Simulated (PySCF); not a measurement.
NMR shielding calculation of C$_{4}$H$_{11}$NO$_{2}$Si

System: C$_{4}$H$_{11}$NO$_{2}$Si.
Method: GIAO B97-D/pcSseg-1 NMR shielding, non-relativistic, gas phase (PySCF 2.14.0).

Some settings of this run were made unusual or wrong on purpose. The geometry comes from this level: GFN2-xTB. Figures and captions count atoms from 1; the log counts them from 0 in places.

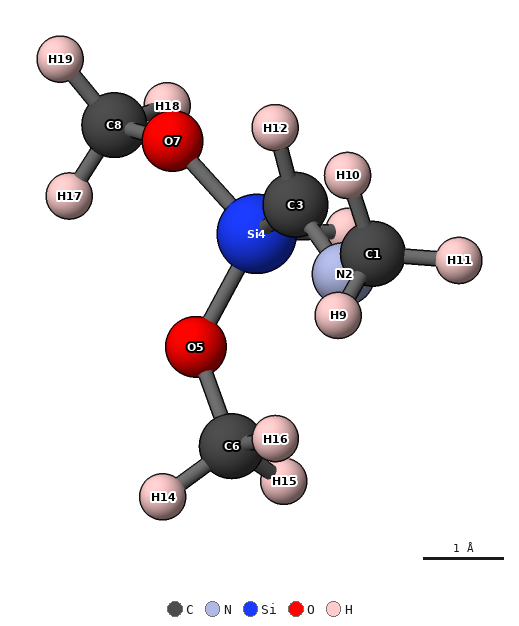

*The structure as given in the input (ball-and-stick view, seen at a tilt; atoms are numbered from 1 in the order of the input).*

Bond lengths as drawn: C–H 1.09 to 1.10 Å, C–N 1.26 to 1.43 Å, C–O 1.40 Å, C–Si 1.89 Å, H–Si 1.47 Å and O–Si 1.62 Å.

What the run reported:

- outcome: converged
- total energy: −653.392849 hartree
- HOMO: −5.39 eV
- LUMO: −1.52 eV
- dipole moment: 0.28 D
- isotropic shielding, C: 6.8 to 129.6 ppm
- isotropic shielding, N: −149.6 ppm
- isotropic shielding, Si: 406.5 ppm
- isotropic shielding, O: 296.9 to 307.6 ppm
- isotropic shielding, H: 23.4 to 29.1 ppm
- hardware: 1 CPU thread, shared host
- wall time: 21 s
- peak memory: 0.81 GiB

What went wrong:

Some settings of this run were drawn to be unusual or wrong; see grid = 0. It converged; results that depend on the unusual settings are not reference values.

Input:
```
{"job": {"kind": "nmr", "xc": "B97-D", "basis": "pcSseg-1", "pop": false, "grid": 0, "scf": {"max_cycle": 98}}, "charge": 0, "multiplicity": 1}
C      3.178555    -1.038319     0.214943
N      1.846817    -0.678496    -0.165274
C      1.239008     0.245252     0.437849
Si    -0.521479     0.690568    -0.072476
O     -1.476192    -0.620079    -0.166668
C     -1.248176    -1.783829    -0.914221
O     -1.032501     1.591552     1.167063
C     -2.294857     2.161197     1.359636
H      3.189645    -2.099879     0.465927
H      3.564817    -0.455207     1.062885
H      3.827718    -0.896845    -0.650603
H      1.724780     0.787467     1.265501
H     -0.546719     1.423663    -1.343537
H     -1.817081    -2.592959    -0.454646
H     -1.588108    -1.640489    -1.942255
H     -0.186161    -2.032800    -0.921350
H     -3.075614     1.401783     1.299608
H     -2.487589     2.924871     0.602718
H     -2.306665     2.621800     2.348001
```

The first line tells a small driver script what to run in PySCF; the rest is the geometry in Å.

Command:
```bash
OMP_NUM_THREADS=1 python <driver script> task.json out
```

The program's output:
```
final grid: 16024 points
cycle   1  E = -653.1650535745  dE =  8.648e-01  |g| = 1.096e+00  |ddm| = 3.835e+00
cycle   2  E = -652.3757064644  dE =  7.893e-01  |g| = 2.248e+00  |ddm| = 3.451e+00
cycle   3  E = -653.3805851021  dE = -1.005e+00  |g| = 2.190e-01  |ddm| = 2.815e+00
cycle   4  E = -653.3894601595  dE = -8.875e-03  |g| = 1.151e-01  |ddm| = 3.063e-01
cycle   5  E = -653.3919494360  dE = -2.489e-03  |g| = 6.170e-02  |ddm| = 1.231e-01
cycle   6  E = -653.3927398359  dE = -7.904e-04  |g| = 2.128e-02  |ddm| = 5.927e-02
cycle   7  E = -653.3928462150  dE = -1.064e-04  |g| = 3.732e-03  |ddm| = 1.991e-02
cycle   8  E = -653.3928485711  dE = -2.356e-06  |g| = 1.849e-03  |ddm| = 4.001e-03
cycle   9  E = -653.3928491570  dE = -5.859e-07  |g| = 5.275e-04  |ddm| = 1.671e-03
cycle  10  E = -653.3928492118  dE = -5.479e-08  |g| = 1.280e-04  |ddm| = 5.181e-04
cycle  11  E = -653.3928492143  dE = -2.462e-09  |g| = 7.315e-05  |ddm| = 1.719e-04
cycle  12  E = -653.3928492156  dE = -1.312e-09  |g| = 6.454e-06  |ddm| = 7.486e-05
cycle  13  E = -653.3928492156  dE = -4.547e-12  |g| = 2.227e-06  |ddm| = 8.172e-06
converged SCF energy = -653.3928492156

GIAO shielding tensors (ppm)
atom      isotropic    diamagn.    paramagn.     s11        s22        s33       span
  0 C      123.944     246.845    -122.901     90.006    109.350    172.475     82.468
  1 N     -149.581     330.255    -479.836   -543.148   -167.356    261.763    804.911
  2 C        6.768     261.981    -255.213    -65.720     -8.202     94.227    159.948
  3 Si     406.471     885.234    -478.764    376.103    402.197    441.112     65.009
  4 O      307.636     400.704     -93.068    269.263    309.229    344.417     75.154
  5 C      129.645     244.889    -115.244    102.426    106.629    179.880     77.453
  6 O      296.908     401.755    -104.847    222.531    321.333    346.859    124.327
  7 C      128.555     240.265    -111.710    101.709    104.578    179.380     77.671
  8 H       27.594      28.941      -1.347     25.155     26.975     30.653      5.498
  9 H       29.063      29.426      -0.363     26.918     28.485     31.785      4.868
 10 H       27.661      28.150      -0.489     25.213     26.854     30.915      5.702
 11 H       23.386      34.183     -10.796     21.332     23.927     24.900      3.567
 12 H       27.036      32.749      -5.714     24.035     25.208     31.864      7.829
 13 H       28.072      29.277      -1.205     23.966     25.903     34.347     10.380
 14 H       28.006      29.728      -1.722     23.918     25.705     34.394     10.476
 15 H       27.035      32.083      -5.048     20.809     27.405     32.891     12.082
 16 H       27.697      28.756      -1.059     22.939     26.466     33.686     10.746
 17 H       27.923      27.727       0.197     24.107     25.497     34.165     10.058
 18 H       27.839      27.198       0.641     23.691     25.709     34.117     10.426
```

Hardware: one thread of Arm Neoverse V2. The machine was shared with other jobs.
